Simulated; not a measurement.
# Cr(100) / 4 layers MgO / Cr(100) under bias, part 2 of 2

Aim: the current through Cr(100) / 4 layers MgO / Cr(100) against voltage, with the density solved under bias.

unnamed code; plane-wave DFT, PBE+D3(BJ), PAW files; relaxation of a short slab with its lowest layers held; PAW set soft_1 (the session's first sound run).

So far. Step 2 (Relaxation of a short slab): One spacing between layers goes from 1.44 Å at the start to 1.13 Å. The largest force component on a free atom ends at 0.0020 eV/Å, under the tolerance of 0.03, after 8 steps.

### 3. Under bias

This step: plane-wave DFT, PBE, PAW files; density and current solved under bias between two reservoirs (Landauer), middle relaxed in a short slab, bulk layers laid on; PAW set soft_1.

System of this step: Cr(100) / 4 layers MgO / Cr(100). The cell holds 39 atoms: 31 Cr, 4 O and 4 Mg. Its edges and angles: a = 2.884 Å, b = 2.884 Å, c = 65.852 Å, α = 90.0°, β = 90.0°, γ = 90.0°. It derives from MgO and Cr. Regions: left lead, 16 atoms (16 Cr); barrier, 8 atoms (4 O and 4 Mg); right lead, 15 atoms (15 Cr). Vacuum lies along c.

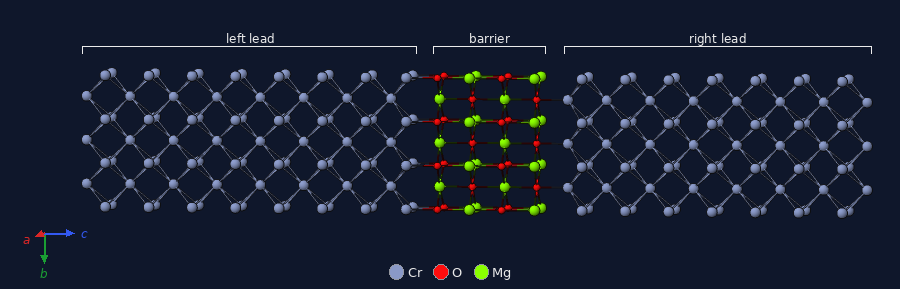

The cell of this step (chromium light blue, oxygen red, magnesium green). 1×3×1 cells are drawn. Some periodic images of atoms are drawn too.

Contents of input.yaml:

```yaml
crystal:
  lattice:
    - [2.8839, 0.0, 0.0]
    - [0.0, 2.8839, 0.0]
    - [0.0, 0.0, 65.8521948051]
  atoms:
    - { symbol: Cr, position: [0.5, 0.5, 0.106298659] }
    - { symbol: Cr, position: [0.0, 0.0, 0.1281954235] }
    - { symbol: Cr, position: [0.5, 0.5, 0.150092188] }
    - { symbol: Cr, position: [0.0, 0.0, 0.1719889524] }
    - { symbol: Cr, position: [0.5, 0.5, 0.1938857169] }
    - { symbol: Cr, position: [0.0, 0.0, 0.2157824814] }
    - { symbol: Cr, position: [0.5, 0.5, 0.2376792459] }
    - { symbol: Cr, position: [0.0, 0.0, 0.2595760103] }
    - { symbol: Cr, position: [0.5, 0.5, 0.2814727748] }
    - { symbol: Cr, position: [0.0, 0.0, 0.3033695393] }
    - { symbol: Cr, position: [0.5, 0.5, 0.3252663038] }
    - { symbol: Cr, position: [0.0, 0.0, 0.3471630683] }
    - { symbol: Cr, position: [0.5, 0.5, 0.3690598327] }
    - { symbol: Cr, position: [0.0, 0.0, 0.3909565972] }
    - { symbol: Cr, position: [0.5, 0.5, 0.4133937677] }
    - { symbol: Cr, position: [0.0, 0.0, 0.4317870084] }
    - { symbol: O, position: [0.0, 0.0, 0.4633409618] }
    - { symbol: Mg, position: [0.5, 0.5, 0.4622573344] }
    - { symbol: O, position: [0.5, 0.5, 0.4953865837] }
    - { symbol: Mg, position: [0.0, 0.0, 0.495604027] }
    - { symbol: O, position: [0.0, 0.0, 0.5281242883] }
    - { symbol: Mg, position: [0.5, 0.5, 0.5280011488] }
    - { symbol: O, position: [0.5, 0.5, 0.5601963987] }
    - { symbol: Mg, position: [0.0, 0.0, 0.561343206] }
    - { symbol: Cr, position: [0.5, 0.5, 0.5918445085] }
    - { symbol: Cr, position: [0.0, 0.0, 0.6090434028] }
    - { symbol: Cr, position: [0.5, 0.5, 0.6309401673] }
    - { symbol: Cr, position: [0.0, 0.0, 0.6528369317] }
    - { symbol: Cr, position: [0.5, 0.5, 0.6747336962] }
    - { symbol: Cr, position: [0.0, 0.0, 0.6966304607] }
    - { symbol: Cr, position: [0.5, 0.5, 0.7185272252] }
    - { symbol: Cr, position: [0.0, 0.0, 0.7404239897] }
    - { symbol: Cr, position: [0.5, 0.5, 0.7623207541] }
    - { symbol: Cr, position: [0.0, 0.0, 0.7842175186] }
    - { symbol: Cr, position: [0.5, 0.5, 0.8061142831] }
    - { symbol: Cr, position: [0.0, 0.0, 0.8280110476] }
    - { symbol: Cr, position: [0.5, 0.5, 0.849907812] }
    - { symbol: Cr, position: [0.0, 0.0, 0.8718045765] }
    - { symbol: Cr, position: [0.5, 0.5, 0.893701341] }
kpoints:
  mp_grid: { grid: [7, 7, 1] }
hamiltonian:
  xc: pbe
  pseudopotentials: { kind: paw, paw: { folder: soft_1 } }
scf:
  occupations: { method: fermi_dirac, width: 0.1 }
  max_iter: 80
output:
  current_voltage:
    leads: [[5, 7], [32, 34]]
    bias: [0.25, 0.5, 1.0]
    kmesh: [18, 18]
    de: 0.036
    electrode_ends: [15, 24]
  write_potential: true
  write_density: true
  volumetric_format: npy
  elf: true
```

Launch:

```sh
dft run input.yaml --threads 4 --pin off --max-ram 15360MiB --backend cpu --events-out ev --progress --plain --runs-dir out
```

Numbers of over 12 decimals in the logs are rounded to 6 here.

Output:

```text
[...]
Crystal: 39 atoms, lattice volume = 547.685 Å³
Basis set: ecut = 420 eV, 10673 PW (Γ)
Bands: 299, of which v1, the nominal top of the filled ones, is band 249 counted from 1 (248 counted from 0)
Symmetry: 8 space group operations
[...]
k-points: 10 of 49
[...]
SCF iter   1: F=—  HF=-114742.479121 eV  |F-HF|=—  |Δ(HF+E_count)|=         —  Δρ=2.22e-1  dr2=1.42e3  ethr=3.10e-3  ⟨swp⟩=6.7  Hψ=12628  notcnv=0
[...]
SCF iter  18: F=-114679.418310 eV  HF=-114679.418310 eV  |F-HF|=3.15e-8  |Δ(HF+E_count)|=   1.17e-8  Δρ=1.41e-6  dr2=4.49e-8  ethr=2.01e-11  ⟨swp⟩=13.0  Hψ=10065  notcnv=0
SCF 1 converged in 18 iterations: F = -114679.418310 eV  dr2 = 4.49e-8
[...]
bias +0 V, iteration  1: dr2 2.12e-2 eV, mean Fermi level 13.4552 eV
bias +0 V, iteration  2: dr2 7.33e-3 eV, mean Fermi level 13.4596 eV
bias +0 V, iteration  3: dr2 1.61e-3 eV, mean Fermi level 13.4571 eV
bias +0 V, iteration  4: dr2 3.40e-4 eV, mean Fermi level 13.4571 eV
bias +0 V, iteration  5: dr2 4.08e-5 eV, mean Fermi level 13.4574 eV
bias +0 V, iteration  6: dr2 2.91e-6 eV, mean Fermi level 13.4575 eV
bias +0 V, iteration  7: dr2 5.37e-7 eV, mean Fermi level 13.4575 eV
bias +0 V, iteration  8: dr2 8.89e-8 eV, mean Fermi level 13.4576 eV
bias +0.25 V, iteration  1: dr2 3.57e2 eV, mean Fermi level 13.4549 eV
bias +0.25 V, iteration  2: dr2 1.03e2 eV, mean Fermi level 13.4561 eV
bias +0.25 V, iteration  3: dr2 3.16e0 eV, mean Fermi level 13.4512 eV
bias +0.25 V, iteration  4: dr2 5.02e-2 eV, mean Fermi level 13.4547 eV
bias +0.25 V, iteration  5: dr2 4.10e-3 eV, mean Fermi level 13.4543 eV
bias +0.25 V, iteration  6: dr2 7.80e-4 eV, mean Fermi level 13.4544 eV
bias +0.25 V, iteration  7: dr2 2.32e-4 eV, mean Fermi level 13.4545 eV
bias +0.25 V, iteration  8: dr2 5.35e-5 eV, mean Fermi level 13.4546 eV
bias +0.25 V, iteration  9: dr2 1.27e-5 eV, mean Fermi level 13.4546 eV
bias +0.25 V, iteration 10: dr2 1.37e-6 eV, mean Fermi level 13.4546 eV
bias +0.25 V, iteration 11: dr2 1.88e-7 eV, mean Fermi level 13.4546 eV
bias +0.25 V, iteration 12: dr2 2.03e-8 eV, mean Fermi level 13.4546 eV
bias +0.5 V, iteration  1: dr2 1.33e-5 eV, mean Fermi level 13.4517 eV
bias +0.5 V, iteration  2: dr2 3.15e-6 eV, mean Fermi level 13.4517 eV
bias +0.5 V, iteration  3: dr2 1.17e-6 eV, mean Fermi level 13.4517 eV
bias +0.5 V, iteration  4: dr2 7.53e-7 eV, mean Fermi level 13.4516 eV
bias +0.5 V, iteration  5: dr2 2.49e-7 eV, mean Fermi level 13.4516 eV
bias +0.5 V, iteration  6: dr2 2.81e-8 eV, mean Fermi level 13.4516 eV
bias +1 V, iteration  1: dr2 7.36e-5 eV, mean Fermi level 13.4458 eV
bias +1 V, iteration  2: dr2 2.26e-5 eV, mean Fermi level 13.4457 eV
bias +1 V, iteration  3: dr2 4.64e-6 eV, mean Fermi level 13.4457 eV
bias +1 V, iteration  4: dr2 4.23e-6 eV, mean Fermi level 13.4456 eV
bias +1 V, iteration  5: dr2 1.74e-6 eV, mean Fermi level 13.4456 eV
bias +1 V, iteration  6: dr2 7.61e-7 eV, mean Fermi level 13.4456 eV
bias +1 V, iteration  7: dr2 9.05e-8 eV, mean Fermi level 13.4456 eV
transmission: 220 of 2200 steps passed
transmission: 440 of 2200 steps passed
[...]
transmission: 2200 of 2200 steps passed
[...]
SCF converged after 18 iterations
Free energy (F): -114679.418310 eV
[...]
Internal energy: -114678.332652 eV  (E = F + TS)
E sigma→0 (E₀):  -114678.875481 eV
Entropy (-TS):   -1.085658 eV (-27.837 meV/atom)
Fermi energy:    13.456180 eV
[...]
--- Band table (eV; the first three rows and the last of 10) ---
  k-point 0: bands = [... 245 lower, 13.1408, 13.1750, 13.2397, 13.2397, 13.2425, 13.2782, 13.2785, 13.3495, ... 46 higher]
  k-point 1: bands = [... 245 lower, 13.3561, 13.3710, 13.4602, 13.4643, 13.4648, 13.5424, 13.5562, 13.5661, ... 46 higher]
  k-point 2: bands = [... 245 lower, 13.2395, 13.3006, 13.3678, 13.4915, 13.5780, 13.5949, 13.6242, 13.7009, ... 46 higher]
  k-point 9: bands = [... 245 lower, 14.0475, 14.1236, 14.1566, 14.2799, 14.3667, 14.3669, 14.3681, 14.3682, ... 46 higher]
--- Current–voltage curve ---
  leads      : [5, 7] from 7.00 to 25.75 and [32, 34] from 40.11 to 58.85 Å, reservoirs outside 18.93 and 46.92
  electrodes : end at 28.43 and 38.97 Å
  density    : 557 bands, filled at a thermal energy of 1.000e-1 eV; current at 300 K
  bias (V)   current (A)   every other point   every other energy   edges, levels   drop (V)   electrons moved   misfit (meV)   iterations
        +0      0.0000e0            0.0000e0             0.0000e0        0.0000e0     +0.000            0.00e0           69.8   8
     +0.25    4.3719e-10          5.3528e-10           4.3526e-10       1.1647e-9     +0.249           1.94e-3           69.2   12
      +0.5     1.0319e-9           1.1074e-9            1.0319e-9       1.6022e-9     +0.498           3.88e-3           68.7   6
        +1     2.1043e-9           2.0046e-9            2.1096e-9       3.5954e-9     +0.997           7.76e-3           67.7   7
  At 0 V the conductance is 1.6207e-9 S, 1.9487e10 S/m².
```

Elapsed: 18 min, on 4 threads of Intel Xeon Platinum 8488C (Sapphire Rapids), shared host; peak memory 7.2 GiB; 67 min of CPU time.

Reading the cycles: dr2 is the Hartree energy of the density residual (eV), the measure of convergence; HF is the Harris–Foulkes estimate of the energy, which meets the free energy F at convergence.

This step gave:

```yaml
free_energy: -114679.4183 eV
energy_at_zero_smearing: -114678.8755 eV
fermi_energy: 13.46 eV
conductance_at_0_v: 1.95e10 S/m²
conductance_at_0_v_per_cell: 2.09e-5 G₀
current_at_0p25_v: 4.37e-10 A
voltage_drop_at_0p25_v: 0.2491 V
current_at_0p5_v: 1.03e-9 A
voltage_drop_at_0p5_v: 0.4982 V
current_at_1_v: 2.10e-9 A
voltage_drop_at_1_v: 0.9966 V
cell_area: 8.317 Å²
i_v_at_the_lowest_positive_bias_per_cell: 2.26e-5 G₀
```

Cell area 8.317 Å². Table of current through one cell, I by bias:

```csv
bias (V),"current through one cell, I (nA)"
0.000,0
0.250,0.437
0.500,1.03
1.000,2.10
```

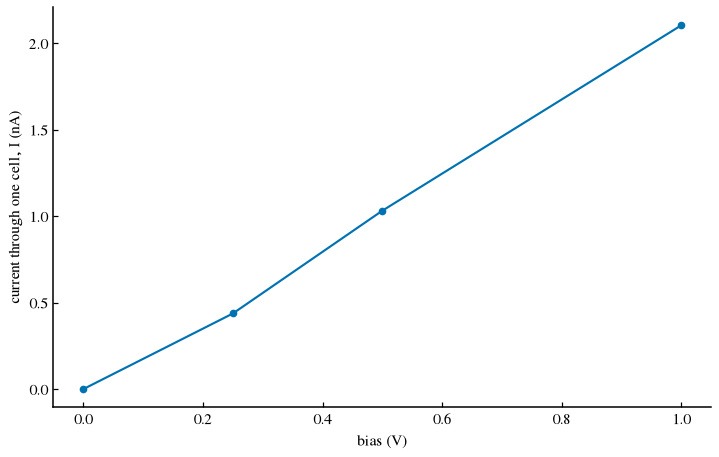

Current through one cell, I against bias.

Curves for up to five of the biases; the window between the two Fermi levels is ±V/2. The transmission per spin, zone mean by energy, zero at the mean Fermi level; read off at these points:

```csv
energy (eV),0 V,0.25 V,0.5 V,1 V
-0.76,-,-,-,1.3e-4
-0.60,-,-,-,5.4e-5
-0.40,-,-,5.7e-5,3.0e-5
-0.32,-,7.8e-5,4.9e-5,2.3e-5
-0.20,2.2e-4,4.7e-5,3.4e-5,2.3e-5
-0.07,2.7e-5,4.4e-5,2.3e-5,2.3e-5
0.00,2.0e-5,1.4e-5,2.4e-5,1.9e-5
0.20,1.4e-5,1.3e-5,1.2e-5,2.1e-5
0.32,-,1.2e-5,8.2e-6,1.7e-4
0.40,-,-,8.5e-6,8.3e-6
0.60,-,-,-,2.7e-5
```

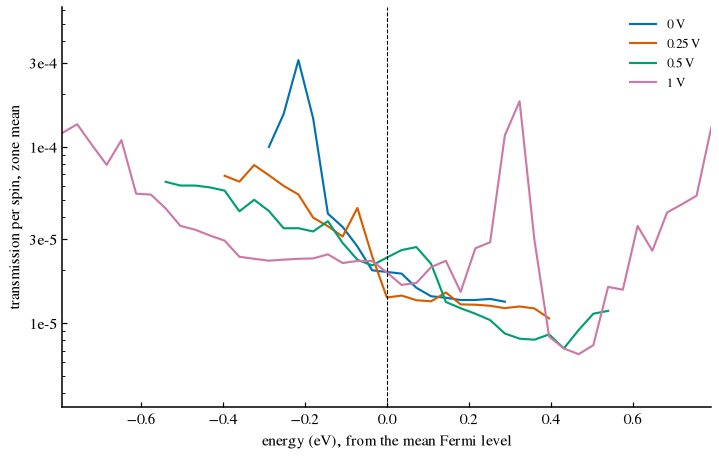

Transmission per spin, zone mean, plotted against energy.

Table of open channels of the leads at 0 V, zone mean by energy, zero at the Fermi level:

```csv
energy (eV),channels left,channels right
-0.288,1.19,1.22
-0.252,1.22,1.22
-0.216,1.19,1.22
-0.180,1.23,1.19
-0.144,1.23,1.23
-0.108,1.31,1.28
-0.072,1.43,1.40
-0.036,1.34,1.41
0.000,1.29,1.31
0.036,1.34,1.29
0.072,1.33,1.36
0.108,1.33,1.38
0.144,1.34,1.34
0.180,1.28,1.35
0.216,1.55,1.55
0.252,1.60,1.60
0.288,1.69,1.62
```

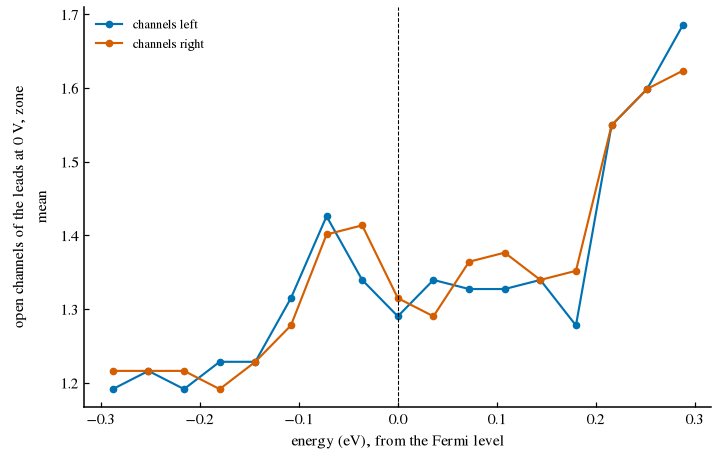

Open channels of the leads at 0 V, zone mean, plotted against energy.

The Hartree potential energy less that at 0 V, planar mean by z:

```csv
z (Å),0.25 V (eV),0.5 V (eV),1 V (eV)
5,0.117,0.234,0.469
10,0.122,0.244,0.488
15,0.122,0.244,0.488
20,0.122,0.244,0.488
25,0.122,0.244,0.488
30,0.100,0.200,0.400
35,-0.0396,-0.0795,-0.160
40,-0.128,-0.256,-0.512
45,-0.128,-0.255,-0.511
50,-0.127,-0.255,-0.510
55,-0.128,-0.256,-0.513
60,-0.131,-0.261,-0.522
65,-0.0258,-0.0506,-0.0999
```

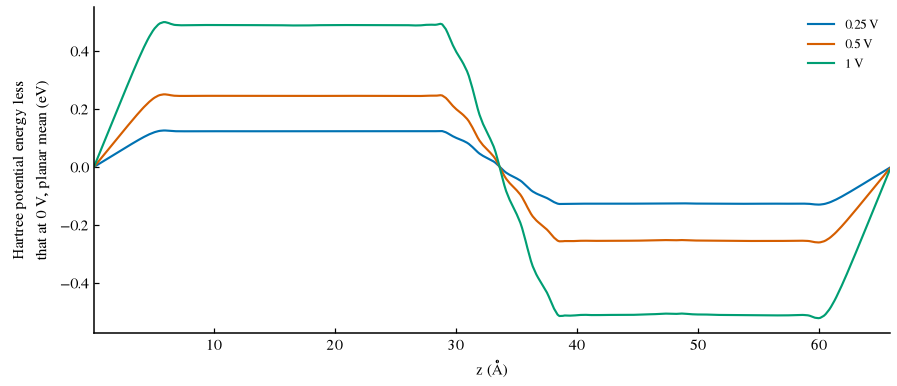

Hartree potential energy less that at 0 V, planar mean, plotted against z.

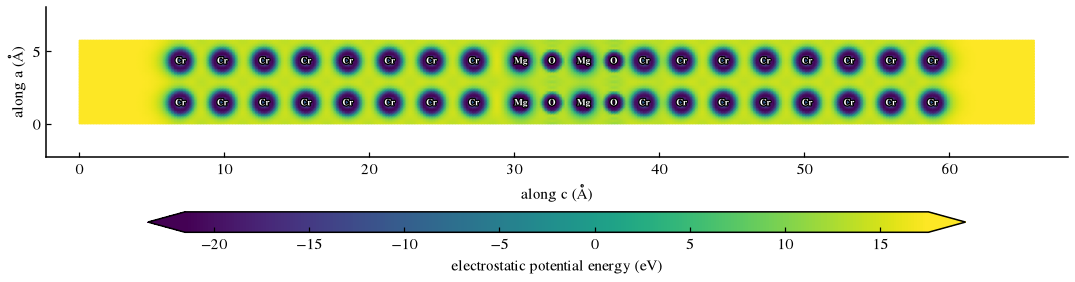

Electrostatic potential energy in the ca plane at fractional y = 0.500, with atoms of Cr and Mg and O within 0.2 Å of it. With pseudopotentials it is smooth inside the atoms' cores, unlike the true potential.

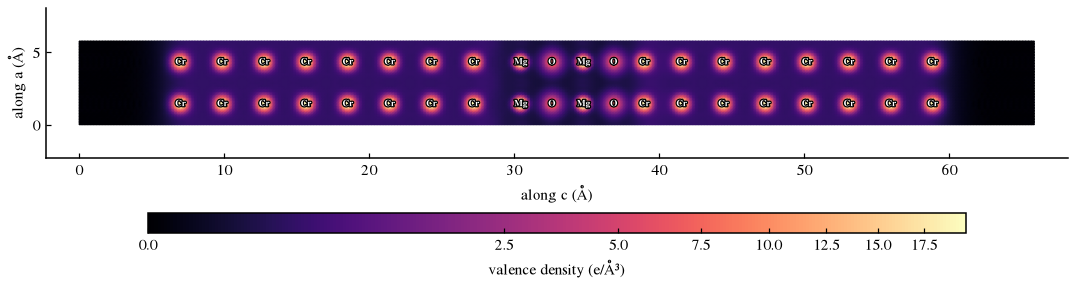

Valence density in the ca plane at fractional y = 0.500, with atoms of Cr and Mg and O within 0.2 Å of it. It is the smooth field of the valence electrons, not physical close to the nuclei. The colour scale is stretched toward low values.

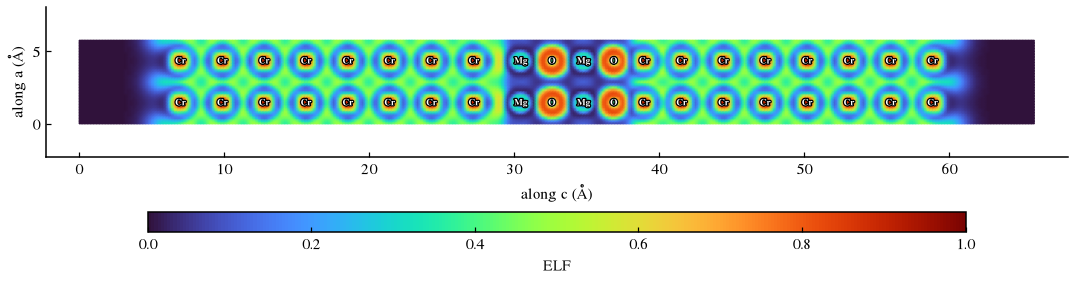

ELF in the ca plane at fractional y = 0.500, with atoms of Cr and Mg and O within 0.2 Å of it. It is the smooth field of the valence electrons, not physical close to the nuclei.

The biased cycles converged, and the potential of a lead differs from one period to the next by at most 70 meV, more than the few hundredths of an eV wanted.

By hand: at 1 V the transmission averages 3.1e-5 per spin between −V/2 and V/2, so I ≈ G0 T V = 7.748×10⁻⁵ S × 3.1e-5 × 1 V = 2.4e-9 A, against 2.1e-9 A from the program's sum. The plain mean is rough: it gives the window sharp edges and knows nothing of levels between the steps.

### 4. Differences of the sweep

This step: plane-wave DFT, PBE, PAW files; density and current solved under bias between two reservoirs (Landauer), differences of the sweep; PAW set soft_1.

Table of dI/dV by differences by bias:

```csv
bias (V),dI/dV by differences (G0 a cell)
0.125,2.3e-5
0.375,3.1e-5
0.750,2.8e-5
```

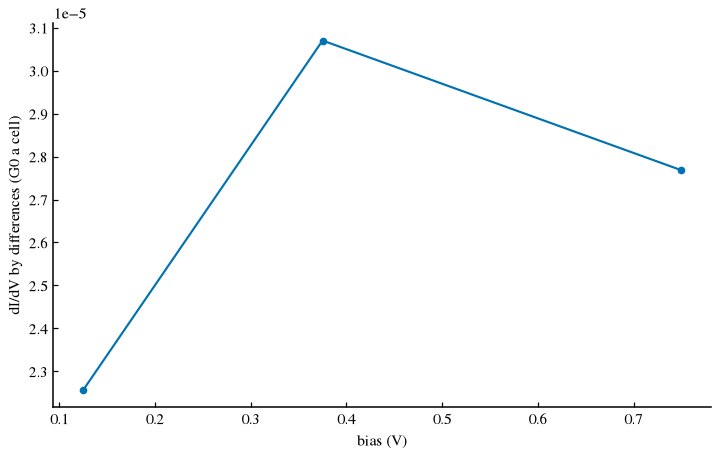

dI/dV by differences, plotted against bias.

### 5. Summary of results

| Quantity | Value |
| --- | --- |
| conductance at 0 V | 1.9e10 S/m² |
| current density at 0.25 V | 5.26e9 A/m² |
| current density at 0.5 V | 1.24e10 A/m² |
| current density at 1 V | 2.53e10 A/m² |
| voltage drop at 1 V | 0.997 V |

In words: The junction passes 2.5e10 A/m² at 1 V and has a conductance of 1.9e10 S/m² at 0 V. With 2.1e-5 G0 per surface cell the junction is in the tunnelling regime. 99.7 % of the bias falls between the cuts in the two leads at 1 V, the rest at the reservoirs. I/V changes by a factor of 1.2 from 0.25 to 1 V: the curve is superlinear. Inside the window of the last bias the transmission varies by a factor of 27, so the current hangs on where the levels lie against the Fermi energies. The leads' potential fails to repeat by up to 70 meV, more than the few hundredths of an eV wanted. The program's estimate of what unresolved edges and levels may hide is 2.7 times the current at worst; it passes a fifth at 0.25, 0.5 and 1 V, so those currents, and ratios taken from them, are uncertain by as much. On every other k-point the current differs by up to 22 % (at 0.25 V), so the mesh isn't converged. A semilocal functional makes the barrier's gap too small, which is expected to leave the current too high. The runs have no spin polarisation, although Cr can order magnetically, which would change the channels. The MgO is strained by -3.2 % in plane.

[Logs are printed without paths, hosts, clocks, repeated set-up lines and the standing remarks that a program may print on its own settings, such as how far it seeks lower states.]

[Hosts, paths, dates, database ids (printed as entryN), source tags and the programs' standing remarks are cut or masked in the printed files.]
